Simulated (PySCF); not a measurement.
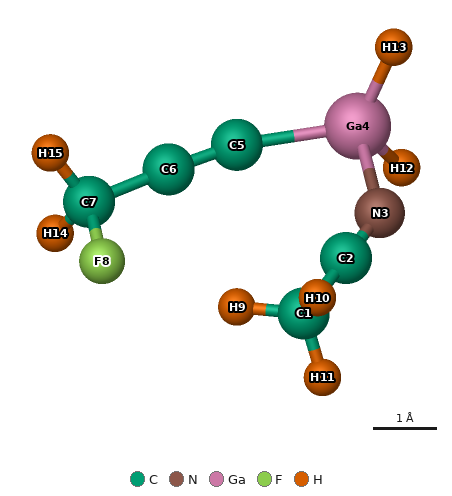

*The structure as given in the input (ball-and-stick view, seen at a tilt; atoms are numbered from 1 in the order of the input). Sticks mark near contacts.*

Bond lengths as drawn: C–C 1.21 to 1.45 Å, C–F 1.39 Å, C–Ga 1.97 Å, C–H 1.09 to 1.10 Å, C–N 1.15 Å, Ga–H 1.54 Å and Ga–N 2.06 Å.

# C5H7FGaN: NMR shielding calculation

System: C5H7FGaN, SMILES CC#[N+][GaH2-][C]#CCF.
Method: GIAO PBE/pcSseg-1 NMR shielding, non-relativistic, gas phase (PySCF 2.14.0).

Some settings of this run were made unusual or wrong on purpose. The geometry comes from this level: GFN2-xTB. Figures and captions count atoms from 1; the log counts them from 0 in places.

### The input
```
{"job": {"kind": "nmr", "xc": "PBE", "basis": "pcSseg-1", "pop": true, "grid": 0, "scf": {"max_cycle": 51}}, "charge": 0, "multiplicity": 1}
C      2.102877    -1.162771     0.004398
C      1.810619     0.218220    -0.141191
N      1.564641     1.334815    -0.256320
Ga    -0.023098     2.650023    -0.318267
C     -1.277179     1.154924    -0.060533
C     -1.775440     0.062280     0.102372
C     -2.296918    -1.278643     0.298151
F     -1.246128    -2.190649     0.333170
H      1.158967    -1.698105     0.131427
H      2.729017    -1.322525     0.881657
H      2.612105    -1.534805    -0.884144
H      0.121978     3.204836    -1.746083
H      0.284470     3.529445     0.906403
H     -2.947895    -1.585996    -0.528456
H     -2.822428    -1.373060     1.255504
```

The first line tells a small driver script what to run in PySCF; the rest is the geometry in Å.

Run on 1 CPU thread, shared host.

Launch command:
```bash
OMP_NUM_THREADS=1 python <driver script> task.json out
```

### What the program printed
```
final grid: 14344 points
cycle   1  E = -2272.8635917970  dE =  3.078e-01  |g| = 1.462e+00  |ddm| = 4.004e+00
cycle   2  E = -2272.3639045091  dE =  4.997e-01  |g| = 2.249e+00  |ddm| = 2.434e+00
cycle   3  E = -2272.9417233058  dE = -5.778e-01  |g| = 8.128e-01  |ddm| = 1.847e+00
cycle   4  E = -2273.0863546045  dE = -1.446e-01  |g| = 1.620e-01  |ddm| = 5.484e-01
cycle   5  E = -2273.0904141419  dE = -4.060e-03  |g| = 7.521e-02  |ddm| = 1.752e-01
cycle   6  E = -2273.0914375666  dE = -1.023e-03  |g| = 3.609e-02  |ddm| = 6.909e-02
cycle   7  E = -2273.0917244229  dE = -2.869e-04  |g| = 1.188e-02  |ddm| = 3.019e-02
cycle   8  E = -2273.0917522721  dE = -2.785e-05  |g| = 2.058e-03  |ddm| = 8.637e-03
cycle   9  E = -2273.0917529263  dE = -6.542e-07  |g| = 7.591e-04  |ddm| = 2.119e-03
cycle  10  E = -2273.0917530506  dE = -1.242e-07  |g| = 1.426e-04  |ddm| = 8.636e-04
cycle  11  E = -2273.0917530561  dE = -5.557e-09  |g| = 4.137e-05  |ddm| = 2.230e-04
cycle  12  E = -2273.0917530566  dE = -4.434e-10  |g| = 8.638e-06  |ddm| = 5.238e-05
converged SCF energy = -2273.0917530566

GIAO shielding tensors (ppm)
atom      isotropic    diamagn.    paramagn.     s11        s22        s33       span
  0 C      181.514     252.749     -71.235    168.155    174.966    201.421     33.266
  1 C       52.002     270.732    -218.731    -63.921    -52.301    272.226    336.147
  2 N       20.270     340.268    -319.998   -128.842   -122.733    312.385    441.227
  3 Ga    1470.371    2639.115   -1168.744   1401.134   1439.984   1569.995    168.860
  4 C       64.687     267.614    -202.927    -31.468     -6.166    231.694    263.162
  5 C       77.691     273.336    -195.645    -18.819    -16.412    268.305    287.124
  6 C      103.633     244.249    -140.616     72.186     78.346    160.367     88.181
  7 F      394.250     482.364     -88.114    301.608    403.570    477.572    175.964
  8 H       28.808      33.190      -4.382     22.983     27.453     35.986     13.003
  9 H       29.547      27.383       2.164     24.945     27.044     36.651     11.706
 10 H       29.550      27.400       2.150     24.953     27.035     36.661     11.708
 11 H       27.202      29.147      -1.945     21.029     22.419     38.158     17.129
 12 H       27.209      29.147      -1.938     21.034     22.423     38.171     17.138
 13 H       26.015      26.813      -0.798     21.406     26.156     30.483      9.077
 14 H       26.014      26.854      -0.840     21.401     26.161     30.480      9.079
```

### What the run reported

- outcome: converged
- total energy: −2273.091753 hartree
- HOMO: −5.91 eV
- LUMO: −1.94 eV
- dipole moment: 5.42 D
- isotropic shielding, C: 52.0 to 181.5 ppm
- isotropic shielding, N: 20.3 ppm
- isotropic shielding, Ga: 1470.4 ppm
- isotropic shielding, F: 394.2 ppm
- isotropic shielding, H: 26.0 to 29.5 ppm
- wall time: 35 s
- peak memory: 0.74 GiB

### Diagnosis

Some settings of this run were drawn to be unusual or wrong; see grid = 0. It converged; results that depend on the unusual settings are not reference values. Spin–orbit coupling is left out, which matters for the heavy atoms.

Hardware used: one thread of AMD EPYC 7B13. The machine was shared with other jobs.
